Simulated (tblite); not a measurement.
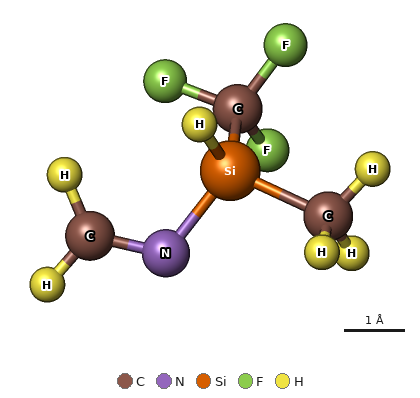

**Figure 1.** The input geometry (ball-and-stick view, seen at a tilt).

Geometry relaxation of C$_{3}$H$_{6}$F$_{3}$NSi (part 1 of 4)

C$_{3}$H$_{6}$F$_{3}$NSi, computed with GFN2-xTB geometry optimisation, gas phase (tblite 0.8.0).

What the program printed:
```
step      E/eV     max force
  0    -769.90048    3.565
  1    -770.10715    2.931
  2    -770.19094    0.776
  3    -770.22160    0.481
  4    -770.24633    0.415
  5    -770.26455    0.419
  6    -770.28223    0.361
  7    -770.29808    0.363
  8    -770.31644    0.402
  9    -770.33287    0.357
 10    -770.34558    0.264
 11    -770.35418    0.190
 12    -770.36150    0.208
 13    -770.36992    0.211
 14    -770.37731    0.248
 15    -770.38282    0.257
 16    -770.38819    0.225
 17    -770.39358    0.217
 18    -770.39889    0.204
 19    -770.40460    0.164
 20    -770.41025    0.202
 21    -770.41497    0.181
 22    -770.41833    0.138
 23    -770.42104    0.141
 24    -770.42445    0.185
 25    -770.42902    0.217
 26    -770.43359    0.163
 27    -770.43700    0.145
 28    -770.43977    0.127
 29    -770.44243    0.141
 30    -770.44480    0.134
 31    -770.44644    0.116
 32    -770.44722    0.125
 33    -770.44844    0.090
 34    -770.45022    0.099
 35    -770.45353    0.125
 36    -770.45743    0.124
 37    -770.45975    0.100
 38    -770.46081    0.081
 39    -770.46166    0.081
 40    -770.46254    0.073
 41    -770.46368    0.087
 42    -770.46479    0.106
 43    -770.46606    0.107
 44    -770.46773    0.098
 45    -770.46934    0.140
 46    -770.47158    0.149
 47    -770.47307    0.104
 48    -770.47482    0.102
 49    -770.47616    0.097
 50    -770.47875    0.113
 51    -770.48095    0.142
 52    -770.48294    0.107
 53    -770.48415    0.200
 54    -770.48499    0.100
 55    -770.48563    0.080
 56    -770.48627    0.060
 57    -770.48668    0.053
 58    -770.48721    0.050
 59    -770.48770    0.055
 60    -770.48829    0.056
 61    -770.48898    0.059
 62    -770.48968    0.059
 63    -770.49016    0.050
 64    -770.49038    0.039
 65    -770.49049    0.028
 66    -770.49067    0.067
 67    -770.49095    0.081
 68    -770.49192    0.118
 69    -770.49246    0.063
 70    -770.49296    0.053
 71    -770.49328    0.055
 72    -770.49364    0.052
 73    -770.49404    0.064
 74    -770.49441    0.040
 75    -770.49467    0.040
 76    -770.49492    0.048
 77    -770.49522    0.051
 78    -770.49551    0.037
 79    -770.49566    0.024
 80    -770.49572    0.020
 81    -770.49576    0.021
 82    -770.49580    0.016
 83    -770.49584    0.012
 84    -770.49586    0.010
```

Trajectory as extended XYZ (Å, eV, eV/Å), 57 of the 85 frames kept, from step=0 to step=84:
```
14
Properties=species:S:1:pos:R:3:forces:R:3 step=0 energy=-769.90048
C     2.2841   -0.3687   -0.7159   -1.7140   1.1250  -0.7510
N     1.1875    0.2856   -0.9861    2.2510  -2.1870   1.3590
Si   -0.0244    0.2781    0.2896    1.5380   3.1840  -0.4560
C    -1.2507    1.5876   -0.2430   -0.6670   0.1240   0.4200
C    -0.8150   -1.3608    0.5455   -0.6760  -1.4730   0.0730
F     0.1028   -2.3111    0.8401   -0.3090  -0.1420   0.0500
F    -1.7065   -1.3332    1.5570    0.0290  -0.3490  -0.1220
F    -1.4764   -1.7869   -0.5561    0.0290  -0.1550   0.3400
H     2.4911   -0.9099    0.2278   -0.1260   0.3160  -0.5430
H     3.0711   -0.3989   -1.4696   -0.1980   0.0660   0.1240
H     0.6675    0.7533    1.5109   -0.2790  -0.4550   0.0420
H    -2.0316    1.7102    0.5252    0.2960   0.0670  -0.3660
H    -1.7465    1.3085   -1.1634   -0.0630   0.0780  -0.1680
H    -0.7538    2.5457   -0.3841   -0.1110  -0.1990  -0.0010
14
Properties=species:S:1:pos:R:3:forces:R:3 step=2 energy=-770.19094
C     2.2826   -0.3654   -0.7251   -0.0970  -0.0470   0.0130
N     1.2077    0.2516   -0.9602    0.5720  -0.5160   0.0950
Si    0.0103    0.3501    0.2796   -0.0330   0.3600   0.1490
C    -1.2666    1.5932   -0.2374   -0.1420   0.2350  -0.2850
C    -0.8242   -1.3828    0.5455    0.3300   0.6850  -0.0810
F     0.0957   -2.3186    0.8423   -0.1020  -0.3090   0.0800
F    -1.7084   -1.3442    1.5562   -0.1300  -0.3170   0.0550
F    -1.4783   -1.7938   -0.5499   -0.1530  -0.2790   0.0010
H     2.4881   -0.9002    0.2110    0.1130   0.0890  -0.2000
H     3.0640   -0.3967   -1.4662    0.0930   0.0220  -0.2530
H     0.6614    0.7418    1.5152   -0.0080  -0.1630   0.4380
H    -2.0266    1.7126    0.5182   -0.1820   0.1070   0.1040
H    -1.7481    1.3109   -1.1672   -0.0610   0.0680  -0.0700
H    -0.7582    2.5410   -0.3843   -0.1990   0.0670  -0.0470
14
Properties=species:S:1:pos:R:3:forces:R:3 step=3 energy=-770.22160
C     2.2886   -0.3703   -0.7246   -0.0960   0.0160  -0.1220
N     1.2132    0.2420   -0.9560    0.3610  -0.3160   0.0360
Si    0.0146    0.3659    0.2806   -0.0770   0.1180   0.1210
C    -1.2713    1.5982   -0.2419   -0.1170   0.1320  -0.1140
C    -0.8191   -1.3728    0.5439    0.0830   0.2040  -0.0050
F     0.0931   -2.3253    0.8441   -0.1830  -0.0280   0.0030
F    -1.7113   -1.3513    1.5574    0.0570  -0.1970  -0.1130
F    -1.4815   -1.7999   -0.5493    0.0210  -0.0870   0.1600
H     2.4894   -0.8969    0.2045    0.2230  -0.0750   0.0580
H     3.0639   -0.3960   -1.4695    0.1510  -0.0110  -0.2900
H     0.6604    0.7373    1.5234    0.0010  -0.1220   0.4450
H    -2.0291    1.7147    0.5191   -0.1500   0.1000   0.0460
H    -1.7494    1.3125   -1.1688   -0.1060   0.0490  -0.1390
H    -0.7623    2.5413   -0.3851   -0.1670   0.2170  -0.0860
14
Properties=species:S:1:pos:R:3:forces:R:3 step=4 energy=-770.24633
C     2.2967   -0.3765   -0.7269    0.0330  -0.0220  -0.1470
N     1.2208    0.2288   -0.9513    0.0020  -0.0410   0.0130
Si    0.0184    0.3843    0.2832   -0.0360  -0.1290   0.1020
C    -1.2784    1.6052   -0.2471   -0.0590   0.0600   0.0140
C    -0.8143   -1.3629    0.5427   -0.0930  -0.1570   0.0470
F     0.0862   -2.3308    0.8455   -0.1210   0.1540  -0.0390
F    -1.7118   -1.3616    1.5552    0.1160  -0.0430  -0.1290
F    -1.4831   -1.8064   -0.5444    0.1120   0.0730   0.1540
H     2.4955   -0.8957    0.2003    0.3230  -0.1750   0.1920
H     3.0665   -0.3956   -1.4782    0.1530  -0.0510  -0.2730
H     0.6593    0.7305    1.5401   -0.0350  -0.0980   0.3500
H    -2.0340    1.7188    0.5202   -0.1070   0.0890  -0.0350
H    -1.7530    1.3149   -1.1737   -0.1190   0.0460  -0.1360
H    -0.7695    2.5467   -0.3878   -0.1700   0.2930  -0.1130
14
Properties=species:S:1:pos:R:3:forces:R:3 step=6 energy=-770.28223
C     2.3137   -0.3897   -0.7362    0.1060  -0.0580  -0.0170
N     1.2302    0.2076   -0.9419   -0.1530   0.1140   0.1180
Si    0.0233    0.4042    0.2939    0.0050  -0.2300   0.0790
C    -1.2912    1.6197   -0.2553    0.0970  -0.0270   0.0750
C    -0.8110   -1.3545    0.5432   -0.1470  -0.2630   0.0570
F     0.0732   -2.3325    0.8463    0.1820   0.1370  -0.0170
F    -1.7094   -1.3785    1.5488   -0.0350   0.1550   0.0960
F    -1.4812   -1.8124   -0.5329    0.0540   0.1660  -0.1230
H     2.5247   -0.9023    0.2007    0.3490  -0.0820  -0.0390
H     3.0772   -0.3985   -1.5058   -0.0520  -0.1010  -0.0610
H     0.6538    0.7136    1.5835   -0.1580  -0.0970   0.0400
H    -2.0475    1.7303    0.5186   -0.0130   0.0530  -0.1630
H    -1.7645    1.3220   -1.1866   -0.0280   0.0660   0.0510
H    -0.7921    2.5705   -0.3986   -0.2090   0.1680  -0.0970
14
Properties=species:S:1:pos:R:3:forces:R:3 step=8 energy=-770.31644
C     2.3313   -0.4035   -0.7459   -0.0010   0.0100   0.1120
N     1.2368    0.1915   -0.9230    0.0900  -0.0390   0.2450
Si    0.0245    0.4035    0.3117   -0.0310   0.0110   0.0020
C    -1.2950    1.6324   -0.2598    0.1280  -0.0180  -0.0030
C    -0.8159   -1.3590    0.5475    0.0100   0.0860   0.0090
F     0.0755   -2.3255    0.8462    0.2470  -0.0210   0.0270
F    -1.7110   -1.3838    1.5511   -0.1450   0.0990   0.1780
F    -1.4764   -1.8067   -0.5326   -0.0580   0.0650  -0.2230
H     2.5807   -0.9143    0.1960    0.2140   0.0860  -0.3290
H     3.0832   -0.4095   -1.5380   -0.2620  -0.0950   0.1090
H     0.6357    0.6895    1.6293   -0.2310  -0.0960  -0.1720
H    -2.0624    1.7455    0.5054    0.0520  -0.0110  -0.1390
H    -1.7769    1.3339   -1.1938    0.1110   0.0200   0.2000
H    -0.8308    2.6055   -0.4163   -0.1250  -0.0980  -0.0150
14
Properties=species:S:1:pos:R:3:forces:R:3 step=9 energy=-770.33287
C     2.3400   -0.4098   -0.7486   -0.0480   0.0460   0.1270
N     1.2410    0.1838   -0.9075    0.1580  -0.0880   0.2390
Si    0.0240    0.4010    0.3209   -0.0580   0.1260  -0.0350
C    -1.2932    1.6378   -0.2612    0.0820   0.0030  -0.0310
C    -0.8197   -1.3620    0.5504    0.0760   0.2240  -0.0180
F     0.0830   -2.3207    0.8465    0.1200  -0.0280   0.0220
F    -1.7146   -1.3829    1.5561   -0.0970   0.0110   0.0830
F    -1.4745   -1.8008   -0.5376   -0.0570   0.0120  -0.1150
H     2.6159   -0.9194    0.1869    0.1420   0.1030  -0.3110
H     3.0800   -0.4179   -1.5520   -0.2780  -0.0720   0.0880
H     0.6204    0.6750    1.6482   -0.2270  -0.0750  -0.1860
H    -2.0686    1.7530    0.4947    0.0550  -0.0460  -0.0570
H    -1.7807    1.3405   -1.1927    0.1470  -0.0450   0.1680
H    -0.8538    2.6220   -0.4260   -0.0160  -0.1710   0.0250
14
Properties=species:S:1:pos:R:3:forces:R:3 step=10 energy=-770.34558
C     2.3463   -0.4138   -0.7486   -0.0610   0.0600   0.0880
N     1.2453    0.1777   -0.8912    0.1210  -0.0650   0.1780
Si    0.0228    0.4011    0.3267   -0.0780   0.1520  -0.0510
C    -1.2903    1.6414   -0.2619    0.0240   0.0040  -0.0240
C    -0.8221   -1.3622    0.5525    0.0910   0.2450  -0.0350
F     0.0905   -2.3163    0.8467   -0.0310   0.0230   0.0010
F    -1.7184   -1.3815    1.5607   -0.0100  -0.0540  -0.0410
F    -1.4734   -1.7952   -0.5429   -0.0210  -0.0100   0.0260
H     2.6453   -0.9218    0.1749    0.1110   0.0550  -0.1560
H     3.0721   -0.4257   -1.5607   -0.2210  -0.0450  -0.0070
H     0.6044    0.6628    1.6582   -0.1940  -0.0380  -0.1230
H    -2.0718    1.7576    0.4852    0.0360  -0.0680   0.0350
H    -1.7807    1.3442   -1.1888    0.1370  -0.1130   0.0670
H    -0.8708    2.6313   -0.4329    0.0970  -0.1470   0.0420
14
Properties=species:S:1:pos:R:3:forces:R:3 step=12 energy=-770.36150
C     2.3537   -0.4166   -0.7450   -0.0030   0.0200  -0.0160
N     1.2518    0.1698   -0.8631   -0.0520   0.0640   0.0230
Si    0.0184    0.4097    0.3305   -0.0460   0.0190  -0.0080
C    -1.2868    1.6454   -0.2626   -0.0680  -0.0060   0.0160
C    -0.8219   -1.3530    0.5531    0.0000   0.0520  -0.0340
F     0.0961   -2.3077    0.8465   -0.1260   0.1270  -0.0320
F    -1.7219   -1.3826    1.5621    0.0820  -0.0360  -0.1390
F    -1.4721   -1.7883   -0.5459    0.0340   0.0190   0.1180
H     2.6873   -0.9231    0.1561    0.1070  -0.0450   0.1500
H     3.0513   -0.4372   -1.5737   -0.0850  -0.0100  -0.1840
H     0.5748    0.6469    1.6649   -0.1100   0.0460   0.0640
H    -2.0737    1.7590    0.4767   -0.0010  -0.0670   0.1160
H    -1.7737    1.3413   -1.1830    0.0650  -0.1670  -0.1060
H    -0.8839    2.6360   -0.4389    0.2020  -0.0160   0.0330
14
Properties=species:S:1:pos:R:3:forces:R:3 step=14 energy=-770.37731
C     2.3638   -0.4203   -0.7418    0.0660  -0.0600  -0.0600
N     1.2588    0.1624   -0.8265   -0.0440   0.0760  -0.0690
Si    0.0103    0.4228    0.3367    0.0590  -0.0850   0.0890
C    -1.2887    1.6513   -0.2643   -0.0650  -0.0260   0.0020
C    -0.8208   -1.3355    0.5509   -0.0960  -0.1440  -0.0250
F     0.0948   -2.2893    0.8443    0.0260   0.0890  -0.0280
F    -1.7217   -1.3871    1.5551    0.0050   0.0740  -0.0210
F    -1.4693   -1.7796   -0.5427   -0.0050   0.0320  -0.0490
H     2.7479   -0.9266    0.1425   -0.0020   0.0390   0.1320
H     3.0189   -0.4522   -1.6055   -0.0620   0.0060  -0.1530
H     0.5296    0.6305    1.6825   -0.0360   0.1290   0.2090
H    -2.0772    1.7565    0.4751   -0.0100  -0.0260   0.0650
H    -1.7608    1.3257   -1.1844    0.0110  -0.0960  -0.1170
H    -0.8863    2.6411   -0.4441    0.1540  -0.0080   0.0250
14
Properties=species:S:1:pos:R:3:forces:R:3 step=15 energy=-770.38282
C     2.3675   -0.4222   -0.7415    0.0480  -0.0610  -0.0580
N     1.2614    0.1615   -0.8148    0.0100   0.0260  -0.0520
Si    0.0080    0.4253    0.3408    0.0870  -0.0640   0.1060
C    -1.2908    1.6525   -0.2650   -0.0070  -0.0550  -0.0120
C    -0.8220   -1.3309    0.5490   -0.0790  -0.1150  -0.0250
F     0.0947   -2.2803    0.8428    0.0960   0.0180  -0.0170
F    -1.7215   -1.3870    1.5517   -0.0560   0.0900   0.0470
F    -1.4687   -1.7759   -0.5426   -0.0390   0.0090  -0.1290
H     2.7692   -0.9266    0.1407   -0.0600   0.1030   0.0360
H     3.0047   -0.4574   -1.6207   -0.0640  -0.0030  -0.0840
H     0.5119    0.6283    1.6928   -0.0250   0.1380   0.2150
H    -2.0785    1.7542    0.4770   -0.0020  -0.0030   0.0050
H    -1.7549    1.3165   -1.1876    0.0060  -0.0300  -0.0560
H    -0.8816    2.6413   -0.4448    0.0850  -0.0540   0.0230
14
Properties=species:S:1:pos:R:3:forces:R:3 step=16 energy=-770.38819
C     2.3699   -0.4238   -0.7423    0.0010  -0.0330  -0.0480
N     1.2635    0.1625   -0.8076    0.0440  -0.0280  -0.0110
Si    0.0074    0.4254    0.3456    0.0960  -0.0170   0.1070
C    -1.2924    1.6515   -0.2656    0.0680  -0.0840  -0.0150
C    -0.8243   -1.3289    0.5467   -0.0330  -0.0370  -0.0240
F     0.0961   -2.2725    0.8410    0.1130  -0.0530  -0.0110
F    -1.7220   -1.3848    1.5493   -0.0930   0.0730   0.0740
F    -1.4691   -1.7729   -0.5450   -0.0560  -0.0180  -0.1530
H     2.7825   -0.9239    0.1413   -0.0920   0.1460  -0.0580
H     2.9913   -0.4612   -1.6340   -0.0500  -0.0230  -0.0200
H     0.4975    0.6313    1.7038   -0.0240   0.1260   0.1850
H    -2.0788    1.7512    0.4799    0.0130   0.0160  -0.0660
H    -1.7491    1.3072   -1.1914    0.0100   0.0370   0.0210
H    -0.8731    2.6384   -0.4437    0.0050  -0.1060   0.0190
14
Properties=species:S:1:pos:R:3:forces:R:3 step=18 energy=-770.39889
C     2.3723   -0.4270   -0.7471   -0.1010   0.0640  -0.0360
N     1.2668    0.1647   -0.7976    0.0140  -0.0820   0.0650
Si    0.0124    0.4235    0.3602    0.0560   0.0500   0.0950
C    -1.2903    1.6426   -0.2661    0.1480  -0.0970   0.0130
C    -0.8306   -1.3291    0.5409    0.0690   0.1000  -0.0090
F     0.1030   -2.2615    0.8365   -0.0300  -0.1060  -0.0220
F    -1.7271   -1.3763    1.5471   -0.0410  -0.0240  -0.0250
F    -1.4723   -1.7685   -0.5561   -0.0040  -0.0320  -0.0050
H     2.7969   -0.9102    0.1412   -0.0590   0.1340  -0.1420
H     2.9662   -0.4689   -1.6577    0.0040  -0.0690   0.0500
H     0.4725    0.6466    1.7324   -0.0380   0.0660   0.0590
H    -2.0773    1.7460    0.4809    0.0430   0.0230  -0.1530
H    -1.7379    1.2926   -1.1970    0.0260   0.0970   0.1130
H    -0.8552    2.6251   -0.4398   -0.0870  -0.1240  -0.0040
14
Properties=species:S:1:pos:R:3:forces:R:3 step=20 energy=-770.41025
C     2.3746   -0.4295   -0.7562   -0.1010   0.0990  -0.0400
N     1.2687    0.1600   -0.7745   -0.0880  -0.0290   0.0320
Si    0.0227    0.4269    0.3865   -0.0140  -0.0030   0.0820
C    -1.2783    1.6282   -0.2653    0.0640  -0.0170   0.0360
C    -0.8343   -1.3240    0.5348    0.0910   0.0610   0.0180
F     0.1080   -2.2535    0.8293   -0.1820  -0.0840  -0.0270
F    -1.7352   -1.3695    1.5416    0.0660  -0.0810  -0.1380
F    -1.4741   -1.7630   -0.5675    0.0860   0.0290   0.1490
H     2.8240   -0.8872    0.1278    0.0400   0.0530  -0.0720
H     2.9347   -0.4864   -1.6870    0.0160  -0.0770   0.0580
H     0.4338    0.6630    1.7758   -0.0220   0.0210  -0.0270
H    -2.0744    1.7436    0.4678    0.0160  -0.0070  -0.0750
H    -1.7238    1.2833   -1.1960    0.0390   0.0120   0.0390
H    -0.8473    2.6077   -0.4393   -0.0110   0.0240  -0.0370
14
Properties=species:S:1:pos:R:3:forces:R:3 step=21 energy=-770.41497
C     2.3750   -0.4291   -0.7609   -0.0640   0.0690  -0.0250
N     1.2678    0.1558   -0.7597   -0.1060   0.0030  -0.0150
Si    0.0267    0.4299    0.4011   -0.0330  -0.0360   0.0620
C    -1.2710    1.6221   -0.2644    0.0020   0.0430   0.0230
C    -0.8334   -1.3188    0.5326    0.0620  -0.0160   0.0310
F     0.1063   -2.2513    0.8254   -0.1580  -0.0880  -0.0100
F    -1.7377   -1.3690    1.5360    0.0680  -0.0640  -0.1080
F    -1.4726   -1.7591   -0.5692    0.0940   0.0650   0.1140
H     2.8429   -0.8757    0.1174    0.0640   0.0360  -0.0310
H     2.9187   -0.4977   -1.7006   -0.0040  -0.0580   0.0460
H     0.4121    0.6684    1.7963    0.0010   0.0170  -0.0190
H    -2.0732    1.7429    0.4588   -0.0140  -0.0170  -0.0040
H    -1.7159    1.2793   -1.1940    0.0440  -0.0460  -0.0230
H    -0.8464    2.6016   -0.4410    0.0430   0.0930  -0.0420
14
Properties=species:S:1:pos:R:3:forces:R:3 step=22 energy=-770.41833
C     2.3743   -0.4277   -0.7643   -0.0250   0.0280  -0.0020
N     1.2656    0.1525   -0.7481   -0.0940   0.0150  -0.0490
Si    0.0286    0.4319    0.4130   -0.0370  -0.0370   0.0290
C    -1.2657    1.6190   -0.2635   -0.0340   0.0830  -0.0010
C    -0.8312   -1.3143    0.5316    0.0290  -0.0780   0.0400
F     0.1023   -2.2514    0.8226   -0.0810  -0.1110   0.0150
F    -1.7386   -1.3700    1.5301    0.0300  -0.0330  -0.0310
F    -1.4698   -1.7548   -0.5686    0.0730   0.0840   0.0200
H     2.8597   -0.8665    0.1083    0.0590   0.0420  -0.0090
H     2.9059   -0.5074   -1.7102   -0.0280  -0.0340   0.0290
H     0.3951    0.6720    1.8110    0.0230   0.0190   0.0070
H    -2.0728    1.7420    0.4521   -0.0340  -0.0150   0.0410
H    -1.7088    1.2752   -1.1928    0.0520  -0.0750  -0.0530
H    -0.8452    2.5991   -0.4433    0.0670   0.1120  -0.0370
14
Properties=species:S:1:pos:R:3:forces:R:3 step=24 energy=-770.42445
C     2.3697   -0.4228   -0.7698    0.0180  -0.0360   0.0370
N     1.2568    0.1476   -0.7335   -0.0220  -0.0070  -0.0570
Si    0.0292    0.4332    0.4339   -0.0320   0.0250  -0.0410
C    -1.2581    1.6182   -0.2625   -0.0360   0.0780  -0.0350
C    -0.8254   -1.3115    0.5324   -0.0120  -0.1080   0.0440
F     0.0917   -2.2610    0.8192    0.0700  -0.1520   0.0560
F    -1.7394   -1.3733    1.5200   -0.0670   0.0040   0.1250
F    -1.4613   -1.7426   -0.5689    0.0100   0.0840  -0.1650
H     2.8875   -0.8465    0.0928    0.0110   0.0800   0.0210
H     2.8825   -0.5252   -1.7234   -0.0700   0.0120  -0.0180
H     0.3700    0.6813    1.8355    0.0490   0.0100   0.0280
H    -2.0737    1.7393    0.4438   -0.0250   0.0200   0.0380
H    -1.6926    1.2635   -1.1933    0.0750  -0.0530  -0.0260
H    -0.8377    2.5994   -0.4484    0.0280   0.0440  -0.0080
14
Properties=species:S:1:pos:R:3:forces:R:3 step=26 energy=-770.43359
C     2.3581   -0.4144   -0.7768    0.0290  -0.0620   0.0340
N     1.2383    0.1415   -0.7225    0.0710  -0.0600   0.0120
Si    0.0288    0.4341    0.4629   -0.0040   0.0570  -0.0740
C    -1.2476    1.6204   -0.2621    0.0120  -0.0200  -0.0230
C    -0.8166   -1.3198    0.5378   -0.0310  -0.0290   0.0290
F     0.0771   -2.2926    0.8182    0.0690  -0.0780   0.0500
F    -1.7445   -1.3784    1.5124   -0.0840  -0.0330   0.1360
F    -1.4455   -1.7167   -0.5806   -0.0010   0.0590  -0.1500
H     2.9191   -0.8058    0.0744   -0.0430   0.1150   0.0720
H     2.8447   -0.5501   -1.7394   -0.1030   0.0500  -0.0730
H     0.3429    0.7023    1.8708    0.0560  -0.0370  -0.0420
H    -2.0750    1.7363    0.4340    0.0210   0.0820  -0.0380
H    -1.6609    1.2420   -1.1959    0.0760   0.0300   0.0360
H    -0.8195    2.6007   -0.4554   -0.0690  -0.0720   0.0310
```

The GFN2-xTB geometry optimisation behind this (14 atoms in its input) took 0.85 s of wall time on one thread of Intel Xeon Platinum 8259CL, with a peak memory of 0.18 GiB. The host was shared, so the time is rough.
